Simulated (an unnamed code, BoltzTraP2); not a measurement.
## Carriers in K3SeF (invented, antiperovskite type)

How do electrons and holes move in K3SeF (invented, antiperovskite type)? Find the band edges, their curvature and the transport coefficients against doping.

Calculated with the unnamed code; DFT PBE, scalar-relativistic, plane waves, PAW.

### Step 1. The structure

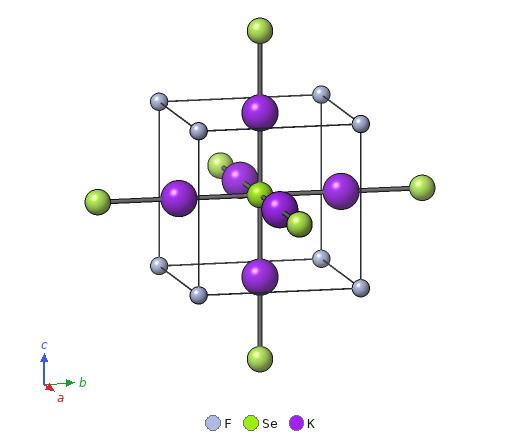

The starting structure, seen slightly off an axis (fluorine light blue, selenium green, potassium purple). Some periodic images of atoms are drawn too.

As a file:

```cif
data_structure
_symmetry_space_group_name_H-M 'P 1'
_symmetry_Int_Tables_number 1
_cell_length_a 6.7200
_cell_length_b 6.7200
_cell_length_c 6.7200
_cell_angle_alpha 90.000
_cell_angle_beta 90.000
_cell_angle_gamma 90.000
_cell_volume 303.46
loop_
_atom_site_label
_atom_site_type_symbol
_atom_site_fract_x
_atom_site_fract_y
_atom_site_fract_z
_atom_site_occupancy
F1 F 0.00000 0.00000 0.00000 1
Se2 Se 0.50000 0.50000 0.50000 1
K3 K 0.50000 0.50000 0.00000 1
K4 K 0.50000 0.00000 0.50000 1
K5 K 0.00000 0.50000 0.50000 1
```

### Step 2. A first look on a coarse mesh

A coarse mesh with broad smearing shows cheaply whether there is a gap and how far the cell is from rest. The later settings follow from it.

Contents of input.yaml:

```yaml
crystal:
  lattice:
    - [6.72, 0.0, 0.0]
    - [0.0, 6.72, 0.0]
    - [0.0, 0.0, 6.72]
  atoms:
    - { symbol: F, position: [0.0, 0.0, 0.0] }
    - { symbol: Se, position: [0.5, 0.5, 0.5] }
    - { symbol: K, position: [0.5, 0.5, 0.0] }
    - { symbol: K, position: [0.5, 0.0, 0.5] }
    - { symbol: K, position: [0.0, 0.5, 0.5] }
kpoints:
  mp_grid: { grid: [4, 4, 4] }
hamiltonian:
  xc: pbe
scf:
  occupations: { method: gaussian, width: 0.1 }
output:
  forces: true
  stress: true
  eigenvalues: true
```

Started as:

```console
$ dft run input.yaml --threads 4 --pin off --max-ram 9216MiB --backend cpu --events-out ev --progress --plain --runs-dir out
```

Numbers of over 12 decimals in the logs are rounded to 6 here.

The program printed:

```text
Engine: dft, x86_64-unknown-linux-gnu
Pseudopotentials: kind: paw
Pseudopotential: F, paw, valence charge 7, recommended cutoff 420 eV (normal), F.paw
Pseudopotential: Se, paw, valence charge 16, recommended cutoff 420 eV (normal), Se.paw
Pseudopotential: K, paw, valence charge 9, recommended cutoff 420 eV (normal), K.paw
Functional definition: PBE
  parameter kappa = 0.804
  parameter beta = 0.066725
  exchange = pbe_x(kappa = kappa, mu = beta*pi^2/3)
  correlation = pbe_c(beta = beta)
Crystal: 5 atoms, lattice volume = 303.464 Å³
Basis set: ecut = 420 eV, 6031 PW (Γ), exchange–correlation on 90×90×90 points (8 copies of the dense FFT grid, shifted against one another)
Bands: 30, of which v1, the nominal top of the filled ones, is band 25 counted from 1 (24 counted from 0)
Symmetry: 48 space group operations
Space group: Pm-3m (ITA 221), of the structure as read, at distance tolerance 6.7e-5 Å
k-points: 10 of 64
Non-local potential: F, projectors of the file, l = 0: 2, l = 1: 2, l = 2: 1
Non-local potential: Se, projectors of the file, l = 0: 2, l = 1: 2, l = 2: 3, l = 3: 1
Non-local potential: K, projectors of the file, l = 0: 3, l = 1: 2, l = 2: 2
PAW form: soft (Blöchl's): semilocal exchange-correlation on the pseudo side does not see the compensation charge
PAW one-centre angular grid: F, 110 points (default); XC on 64 Gauss nodes
PAW one-centre angular grid: Se, 590 points (default); XC on 64 Gauss nodes
PAW one-centre angular grid: K, 110 points (default); XC on 64 Gauss nodes
Initial density: superposition of atomic densities (neutral atoms: chi_scale 0, normalization atom), corrected by the library's trained network
Initial wavefunctions: pseudopotential atomic-orbital guess
Functional: x = pbe(κ = 0.804, μ = 0.219515), c = pbe(β = 0.066725)
SCF iter   1: F=—  HF=-10894.090138 eV  |F-HF|=—  |Δ(HF+E_count)|=         —  Δρ=1.34e-3  dr2=1.38e-2  ethr=1.77e-3  ⟨swp⟩=6.5  Hψ=1421  notcnv=0
preconditioner: auto → Resta (q_TF=auto, 2.020 Å⁻¹)  ε∞=1.9  [insulator: Δε(μ)=1.721 eV  Ē_g=12.490 eV  σ=0.100 eV  W_gap=1.00  n_scr=32 (ndim 8)  ℏωp=12.1 eV  f_vac=0.465  D(μ)=0.00/eV (n_scr^D=0)  ε∞_Penn≈1.9]
SCF iter   2: F=—  HF=-10894.088721 eV  |F-HF|=—  |Δ(HF+E_count)|=   1.42e-3  Δρ=4.16e-4  dr2=1.28e-3  ethr=2.76e-5  ⟨swp⟩=2.0  Hψ=435  notcnv=0
SCF iter   3: F=—  HF=-10894.089432 eV  |F-HF|=—  |Δ(HF+E_count)|=   7.11e-4  Δρ=2.99e-4  dr2=5.27e-4  ethr=2.56e-6  ⟨swp⟩=2.0  Hψ=540  notcnv=0
automatic band count: iteration 3 solves 29 bands in place of 30: the levels show a gap, and the empty bands left out lie too high to hold charge; the band table lists the bands solved (type scf.n_extra_bands for more)
SCF iter   4: F=—  HF=-10894.089954 eV  |F-HF|=—  |Δ(HF+E_count)|=   5.22e-4  Δρ=3.27e-4  dr2=2.49e-4  ethr=1.05e-6  ⟨swp⟩=2.0  Hψ=460  notcnv=0
SCF iter   5: F=—  HF=-10894.089968 eV  |F-HF|=—  |Δ(HF+E_count)|=   1.44e-5  Δρ=1.20e-4  dr2=4.40e-5  ethr=4.98e-7  ⟨swp⟩=2.0  Hψ=460  notcnv=0
SCF iter   6: F=—  HF=-10894.090286 eV  |F-HF|=—  |Δ(HF+E_count)|=   3.18e-4  Δρ=2.54e-5  dr2=2.61e-6  ethr=8.80e-8  ⟨swp⟩=2.0  Hψ=460  notcnv=0
SCF iter   7: F=-10894.090289 eV  HF=-10894.090289 eV  |F-HF|=9.30e-8  |Δ(HF+E_count)|=   3.24e-6  Δρ=2.30e-6  dr2=1.35e-8  ethr=2.00e-10  ⟨swp⟩=5.3  Hψ=1389  notcnv=0
SCF 1 converged in 7 iterations: F = -10894.090289 eV  dr2 = 1.35e-8
  greatest PAW one-centre occupation: 1.000 electrons in one spin orbital (limit 2), on the Se atom at site 1 (counted from 0), in its partial waves of l = 2
SCF converged after 7 iterations
Free energy (F): -10894.090289 eV
Harris-Foulkes:  -10894.090289 eV  (|F-HF|=9.30e-8)
Internal energy: -10894.090289 eV  (E = F + TS)
E sigma→0 (E₀):  -10894.090289 eV
Fermi energy:    0.435399 eV
--- Per-component energies (eV) ---
  E_band       = -962.482941
  E_kinetic    = 1081.548792
  E_local      = -6985.758720  (includes V_loc(G=0)·N_el)
  E_nonlocal   = -485.103805
  E_hartree    = 3026.531543
  E_xc         = -588.517335
  E_vxc        = -693.594411  (∫ρ·V_xc dr)
  E_paw        = -4456.435455  (= ΣΔE_a)
  E_vpaw       = 67.359340  (= ΣTr[D̂ρ^β])
  E_aug_tail   = 0.001466  (compensation charges beyond the density's cutoff)
  E_ewald      = -2486.356776
  E_smearing   = -0.000000  (= −TS)
  E_closure    = 0.000000  (closes the sum)
  Σ components = -10894.090289   (vs F -10894.090289, Δ=0.00e0)
--- Forces (eV/Å), atoms counted from 1 ---
  atom   1  F     -0.00000000    -0.00000000     0.00000000
  atom   2  Se     0.00000000    -0.00000000    -0.00000000
  atom   3  K     -0.00000000    -0.00000000    -0.00000000
  atom   4  K     -0.00000000    -0.00000000    -0.00000000
  atom   5  K      0.00000000    -0.00000000     0.00000000
  max |Σ_I F_I| component: 4.62e-29 eV/Å
--- Stress (GPa, compression-positive) ---
       -1.555088       0.000000       0.000000
       -0.000000      -1.555088       0.000000
        0.000000       0.000000      -1.555088
  P = ⅓ Tr σ = -1.5551 GPa (-15.551 kbar)
--- Band table (eV; the first three rows and the last of 10) ---
  k-point 0: bands = [... 21 lower, -0.5720, -0.4180, -0.4180, -0.4180, 1.2807, 3.6431, 3.6431, 4.3963]
  k-point 1: bands = [... 21 lower, -0.5664, -0.4716, -0.4358, -0.4358, 1.6205, 3.3502, 3.8959, 4.3454]
  k-point 2: bands = [... 21 lower, -0.5591, -0.4965, -0.4553, -0.4553, 2.1942, 2.6810, 4.3058, 4.3058]
  k-point 9: bands = [... 21 lower, -0.9836, -0.4739, -0.4739, -0.4739, 3.6777, 3.6777, 3.6777, 4.0603]
```

Run time: 0.57 s. Hardware: 4 threads of AMD EPYC 9R45, shared host; peak memory 0.66 GiB; 1.9 s of CPU time.

Reading the cycles: dr2 is the Hartree energy of the density residual (eV), the measure of convergence; HF is the Harris–Foulkes estimate of the energy, which meets the free energy F at convergence.

Numbers from this step:

* free energy: -10894.0903 eV
* pressure: -1.555 GPa
* energy per atom: -2178.8181 eV
* volume per atom: 60.69 Å³
* VBM k: 0, 0, 0
* CBM k: 0, 0, 0
* gap on the ground-state mesh: 1.699 eV
* direct gap on the ground-state mesh: 1.699 eV

The cell starts stretched (-1.6 GPa), and the mesh shows a gap of 1.70 eV.

### Step 3. Relaxation, k-mesh 4×4×4

Band edges move by tens of meV for each per cent of volume, so cell and ions are relaxed before anything is read from the bands.

Edit input.yaml of step 2 so:

```diff
@@ -16,3 +16,3 @@
 scf:
-  occupations: { method: gaussian, width: 0.1 }
+  occupations: { method: gaussian, width: 0.02 }
 output:
@@ -21 +21,6 @@
   eigenvalues: true
+relax:
+  adjacent_minimum: "off"
+  f_tol: 0.005
+  max_steps: 80
+  cell: { stress_tol: 0.05 }
```

The program printed:

```text
[...]
Crystal: 5 atoms, lattice volume = 303.464 Å³
Basis set: ecut = 420 eV, 6031 PW (Γ), exchange–correlation on 90×90×90 points (8 copies of the dense FFT grid, shifted against one another)
Bands: 30, of which v1, the nominal top of the filled ones, is band 25 counted from 1 (24 counted from 0)
Symmetry: 48 space group operations
[...]
k-points: 10 of 64
[...]
SCF iter   1: F=—  HF=-10894.089984 eV  |F-HF|=—  |Δ(HF+E_count)|=         —  Δρ=1.34e-3  dr2=1.38e-2  ethr=1.77e-3  ⟨swp⟩=7.4  Hψ=1465  notcnv=0
[...]
SCF iter   7: F=-10894.090289 eV  HF=-10894.090289 eV  |F-HF|=9.77e-8  |Δ(HF+E_count)|=   3.21e-6  Δρ=2.52e-6  dr2=1.71e-8  ethr=2.00e-10  ⟨swp⟩=8.3  Hψ=1496  notcnv=0
SCF 1 converged in 7 iterations: F = -10894.090289 eV  dr2 = 1.71e-8
[...]
relax step   1: F+E_penalty+E_count = -10894.09028938 eV  Δ(F+E_penalty+E_count) = +0.000e0 eV  max|allowed force component| = 2.282e-29 eV/Å  Δτ_max = 0.0000 Å  P = -1.555 GPa  Ω = 303.464 Å³  (7 SCF iters, dr2 threshold 1.00e-7 eV, accepted)
Crystal: 5 atoms, lattice volume = 285.461 Å³
Basis set: ecut = 420 eV, 5575 PW (Γ), exchange–correlation on 90×90×90 points (8 copies of the dense FFT grid, shifted against one another)
[...]
iter 1 solved again at ethr=3.53e-4 eV; its pass at ethr=3.10e-3 eV (dr2=1.77e-1 eV) is discarded
[...]
SCF iter   8: F=-10894.257602 eV  HF=-10894.257602 eV  |F-HF|=2.91e-8  |Δ(HF+E_count)|=   3.39e-7  Δρ=6.35e-6  dr2=1.75e-7  ethr=1.00e-9  ⟨swp⟩=8.8  Hψ=1259  notcnv=0
SCF 2 converged in 8 iterations: F = -10894.257602 eV  dr2 = 1.75e-7
relax step   2: F+E_penalty+E_count = -10894.25760174 eV  Δ(F+E_penalty+E_count) = -1.673e-1 eV  max|allowed force component| = 1.012e-29 eV/Å  Δτ_max = 0.0000 Å  P = -1.320 GPa  Ω = 285.461 Å³  energy of the carried Pulay correction = +5.006e-3 eV  (8 SCF iters, dr2 threshold 5.00e-7 eV, accepted)
Crystal: 5 atoms, lattice volume = 245.186 Å³
Basis set: ecut = 420 eV, 4801 PW (Γ), exchange–correlation on 90×90×90 points (8 copies of the dense FFT grid, shifted against one another)
[...]
SCF iter   9: F=-10894.496632 eV  HF=-10894.496632 eV  |F-HF|=1.88e-8  |Δ(HF+E_count)|=   1.90e-7  Δρ=1.75e-6  dr2=1.68e-8  ethr=1.00e-9  ⟨swp⟩=9.1  Hψ=1253  notcnv=0
SCF 3 converged in 9 iterations: F = -10894.496632 eV  dr2 = 1.68e-8
relax step   3: F+E_penalty+E_count = -10894.49663158 eV  Δ(F+E_penalty+E_count) = -2.390e-1 eV  max|allowed force component| = 1.830e-29 eV/Å  Δτ_max = 0.0000 Å  P = -0.345 GPa  Ω = 245.186 Å³  energy of the carried Pulay correction = +1.740e-2 eV  (9 SCF iters, dr2 threshold 5.00e-7 eV, accepted)
[...]
relax step   4: F+E_penalty+E_count = -10894.50886748 eV  Δ(F+E_penalty+E_count) = -1.224e-2 eV  max|allowed force component| = 8.046e-30 eV/Å  Δτ_max = 0.0000 Å  P = +0.137 GPa  Ω = 233.563 Å³  energy of the carried Pulay correction = +2.132e-2 eV  (7 SCF iters, dr2 threshold 2.97e-7 eV, accepted)
[...]
relax step   5: F+E_penalty+E_count = -10894.50903373 eV  Δ(F+E_penalty+E_count) = -1.662e-4 eV  max|allowed force component| = 5.673e-30 eV/Å  Δτ_max = 0.0000 Å  P = -0.008 GPa  Ω = 236.750 Å³  energy of the carried Pulay correction = +2.023e-2 eV  (7 SCF iters, dr2 threshold 4.67e-8 eV, accepted)
[...]
relax step   6: F+E_penalty+E_count = -10894.50402500 eV  Δ(F+E_penalty+E_count) = +5.009e-3 eV  max|allowed force component| = 3.589e-30 eV/Å  Δτ_max = 0.0000 Å  P = -0.063 GPa  Ω = 236.750 Å³  stress off target by 6.26e-2 GPa  SCF on the basis re-selected at this cell (its energy is not comparable with the rows above)  (7 SCF iters)
[...]
relax step   7: F+E_penalty+E_count = -10894.50472000 eV  Δ(F+E_penalty+E_count) = -6.950e-4 eV  max|allowed force component| = 6.423e-30 eV/Å  Δτ_max = 0.0000 Å  P = -0.002 GPa  Ω = 235.446 Å³  energy of the carried Pulay correction = +4.317e-4 eV  (7 SCF iters, dr2 threshold 9.79e-9 eV, accepted)
[...]
SCF iter   6: F=-10894.504208 eV  HF=-10894.504208 eV  |F-HF|=9.09e-12  |Δ(HF+E_count)|=  1.62e-10  Δρ=4.77e-8  dr2=7.78e-12  ethr=1.00e-12  ⟨swp⟩=3.9  Hψ=890  notcnv=0
SCF 8 converged in 6 iterations: F = -10894.504208 eV  dr2 = 7.78e-12
relax step   8: F+E_penalty+E_count = -10894.50420812 eV  Δ(F+E_penalty+E_count) = +5.119e-4 eV  max|allowed force component| = 4.194e-30 eV/Å  Δτ_max = 0.0000 Å  P = -0.005 GPa  Ω = 235.446 Å³  stress off target by 4.98e-3 GPa  SCF on the basis re-selected at this cell (its energy is not comparable with the rows above)  (6 SCF iters)
[...]
SCF converged after 6 iterations
Free energy (F): -10894.504208 eV
[...]
Internal energy: -10894.504208 eV  (E = F + TS)
E sigma→0 (E₀):  -10894.504208 eV
Fermi energy:    1.476236 eV
[...]
--- Stress (GPa, compression-positive) ---
       -0.004980       0.000000       0.000000
        0.000000      -0.004980       0.000000
        0.000000       0.000000      -0.004980
  P = ⅓ Tr σ = -0.0050 GPa (-0.050 kbar)
--- Band table (eV; the first three rows and the last of 10) ---
  k-point 0: bands = [... 21 lower, 0.1000, 0.5247, 0.5247, 0.5247, 2.4275, 4.9800, 4.9800, 5.4791, ... 1 higher]
  k-point 1: bands = [... 21 lower, 0.1072, 0.1646, 0.4878, 0.4878, 2.8429, 4.7388, 5.2784, 5.5387, ... 1 higher]
  k-point 2: bands = [... 21 lower, 0.1158, 0.1158, 0.4502, 0.4502, 3.6229, 3.9161, 5.5905, 5.5905, ... 1 higher]
  k-point 9: bands = [... 21 lower, -0.2464, 0.0904, 0.0904, 0.0904, 5.1111, 5.1111, 5.1111, 5.2083, ... 1 higher]
--- Relaxed structure (6 steps of the walk, 6 accepted, 2 SCFs on fresh bases) ---
  F+E_penalty+E_count = -10894.50420812 eV   max|allowed force component| = 4.194e-30 eV/Å   (the final SCF, on the basis selected at the relaxed cell)
  cell:  # Å, volume = 235.4461 Å³
    - [6.174908, 0, 0]
    - [0, 6.174908, 0]
    - [0, 0, 6.174908]
  atoms:
    - { symbol: F, position: [0, 0, 0] }
    - { symbol: Se, position: [0.5, 0.5, 0.5] }
    - { symbol: K, position: [0.5, 0.5, 0] }
    - { symbol: K, position: [0.5, 0, 0.5] }
    - { symbol: K, position: [0, 0.5, 0.5] }
```

It took 4.4 s on 4 threads; peak memory 0.7 GiB.

Relaxation path:

```tsv
step	energy less that of the first step (eV)	largest force component (eV/Å)	pressure (GPa)	volume (Å³)
1	0.0000	0.0000	-1.56	303.46
2	-0.1673	0.0000	-1.32	285.46
3	-0.4063	0.0000	-0.34	245.19
4	-0.4186	0.0000	0.14	233.56
5	-0.4187	0.0000	-0.01	236.75
6*	-0.4137	0.0000	-0.06	236.75
7	-0.4144	0.0000	0.00	235.45
8*	-0.4139	0.0000	0.00	235.45
```

Relaxation steps marked * repeat the geometry before them on a plane-wave basis chosen anew for their cell, so energy and pressure can jump there.

Forces are held to the 48 operations that the run works with; a distortion that breaks them can't arise in this run.

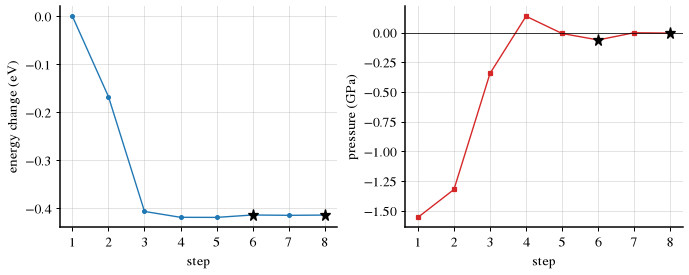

Energy and pressure along the relaxation. Stars mark steps on a basis chosen anew.

```tsv
conventional cell, symmetrised	before	after	change
a (Å)	6.720	6.175	-8.1 %
b (Å)	6.720	6.175	-8.1 %
c (Å)	6.720	6.175	-8.1 %
volume (Å³/atom)	60.69	47.09	-22.4 %
```

The relaxed structure:

```
F Se K
1.0
     6.17491    0.00000    0.00000
     0.00000    6.17491    0.00000
     0.00000    0.00000    6.17491
F Se K
1 1 3
Cartesian
  0.0000 0.0000 0.0000
  3.0875 3.0875 3.0875
  3.0875 3.0875 0.0000
  3.0875 0.0000 3.0875
  0.0000 3.0875 3.0875
```

This step gave:

* free energy: -10894.5042 eV
* pressure: -0.004980 GPa
* energy per atom: -2178.9008 eV
* volume per atom: 47.09 Å³
* gap on the ground-state mesh: 1.903 eV
* direct gap on the ground-state mesh: 1.903 eV

The relaxation ends with a pressure of 0.00 GPa.

### Step 4. Relaxation, k-mesh 6×6×6

This relaxation starts from the cell in which the run before ended, with a plane-wave basis chosen for that cell.

Edit input.yaml of step 3 so:

```diff
@@ -2,5 +2,5 @@
   lattice:
-    - [6.72, 0.0, 0.0]
-    - [0.0, 6.72, 0.0]
-    - [0.0, 0.0, 6.72]
+    - [6.1749078393, 0.0, 0.0]
+    - [0.0, 6.1749078393, 0.0]
+    - [0.0, 0.0, 6.1749078393]
   atoms:
@@ -12,3 +12,3 @@
 kpoints:
-  mp_grid: { grid: [4, 4, 4] }
+  mp_grid: { grid: [6, 6, 6] }
 hamiltonian:
```

The program printed:

```text
[...]
Crystal: 5 atoms, lattice volume = 235.446 Å³
Basis set: ecut = 420 eV, 4625 PW (Γ), exchange–correlation on 90×90×90 points (8 copies of the dense FFT grid, shifted against one another)
Bands: 30, of which v1, the nominal top of the filled ones, is band 25 counted from 1 (24 counted from 0)
Symmetry: 48 space group operations
[...]
k-points: 20 of 216
[...]
cell:  # Å, volume = 235.4461 Å³
    - [6.1749078393, 0.0, 0.0]
    - [0.0, 6.1749078393, 0.0]
    - [0.0, 0.0, 6.1749078393]
  atoms:
    - { symbol: F, position: [0.0, 0.0, 0.0] }
    - { symbol: Se, position: [0.500000, 0.500000, 0.500000] }
    - { symbol: K, position: [0.500000, 0.500000, 0.0] }
    - { symbol: K, position: [0.500000, 0.0, 0.500000] }
    - { symbol: K, position: [0.0, 0.500000, 0.500000] }
[key lines of the parts left out:]
SCF converged after 5 iterations
Free energy (F): -10894.504791 eV
Fermi energy:    1.475710 eV
P = ⅓ Tr σ = -0.0064 GPa (-0.064 kbar)
```

The job ended after 1.5 s (4 threads; peak memory 0.67 GiB; 5.3 s of CPU time).

Little changed from the start: no atom moved by 0.005 Å and no cell edge by 0.1 %.

This step gave:

```
free energy                         : -10894.5048 eV
pressure                            : -0.006352 GPa
energy per atom                     : -2178.9010 eV
gap on the ground-state mesh        : 1.904 eV
direct gap on the ground-state mesh : 1.904 eV
```

The value for the gap on the ground-state mesh stays at 1.90 eV, as in step 3 (changed since: k-mesh 6×6×6).

### Step 5. Tight relaxation

The runs that follow take small differences, which need a base closer to rest than an ordinary relaxation gives.

Edit input.yaml of step 4 so:

```diff
@@ -16,3 +16,3 @@
 scf:
-  occupations: { method: gaussian, width: 0.02 }
+  occupations: { method: fixed }
 output:
@@ -23,4 +23,4 @@
   adjacent_minimum: "off"
-  f_tol: 0.005
-  max_steps: 80
-  cell: { stress_tol: 0.05 }
+  f_tol: 0.001
+  max_steps: 60
+  cell: { stress_tol: 0.01 }
```

The program printed:

```text
[...]
Crystal: 5 atoms, lattice volume = 235.446 Å³
Basis set: ecut = 420 eV, 4625 PW (Γ), exchange–correlation on 90×90×90 points (8 copies of the dense FFT grid, shifted against one another)
Bands: 30, of which v1, the nominal top of the filled ones, is band 25 counted from 1 (24 counted from 0)
Symmetry: 48 space group operations
[...]
k-points: 20 of 216
[...]
cell:  # Å, volume = 235.4461 Å³
    - [6.1749078393, 0.0, 0.0]
    - [0.0, 6.1749078393, 0.0]
    - [0.0, 0.0, 6.1749078393]
  atoms:
    - { symbol: F, position: [0.0, 0.0, 0.0] }
    - { symbol: Se, position: [0.500000, 0.500000, 0.500000] }
    - { symbol: K, position: [0.500000, 0.500000, 0.0] }
    - { symbol: K, position: [0.500000, 0.0, 0.500000] }
    - { symbol: K, position: [0.0, 0.500000, 0.500000] }
[key lines of the parts left out:]
SCF converged after 7 iterations
Free energy (F): -10894.504791 eV
Fermi energy:    0.523798 eV
P = ⅓ Tr σ = -0.0064 GPa (-0.064 kbar)
```

Wall time 1.6 s (4 threads); peak memory 0.67 GiB; 5.7 s of CPU time.

Little changed from the start: no atom moved by 0.005 Å and no cell edge by 0.1 %.

Numbers from this step:

```
pressure : -0.006353 GPa
```

(Continued in part 2 of 3.)

[Launcher and loader lines and one remark on files are left out of these logs.]

[Logs are printed without paths, hosts, clocks, repeated set-up lines and the standing remarks that a program may print on its own settings, such as how far it seeks lower states.]

[Hosts, paths, dates, database ids (printed as entryN), source tags and the programs' standing remarks are cut or masked in the printed files.]
